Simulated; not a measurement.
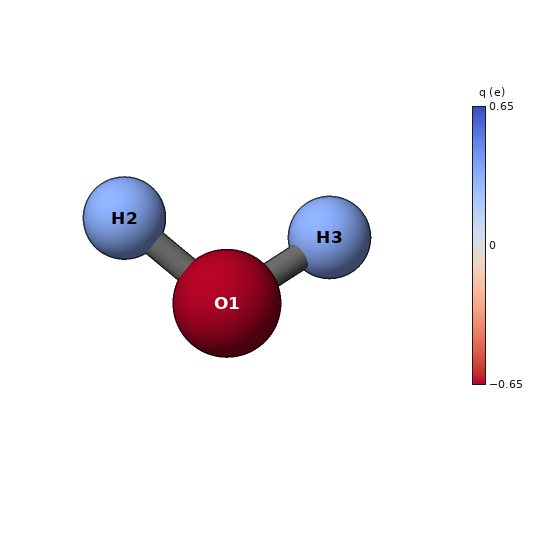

Atoms are coloured by their Mulliken charges. The geometry was computed by an optimisation with PBE0-D4/def2-TZVP. No frequency run is at hand to confirm it as a minimum. Level of theory: RKS PBE0-D4/def2-TZVP.

Give the Mulliken charges atom by atom.

```tsv
atom	value (e)
O1	−0.65
H2	0.32
H3	0.32
```

Mulliken values depend strongly on the basis set and can even reverse the polarity of a bond.

Timing: the PBE0-D4/def2-TZVP relaxation behind this (3 atoms in its input) took 0.4 s of wall time on 4 threads of Intel Xeon Platinum 8488C. The host was shared, so the time is rough. The program was a development build.
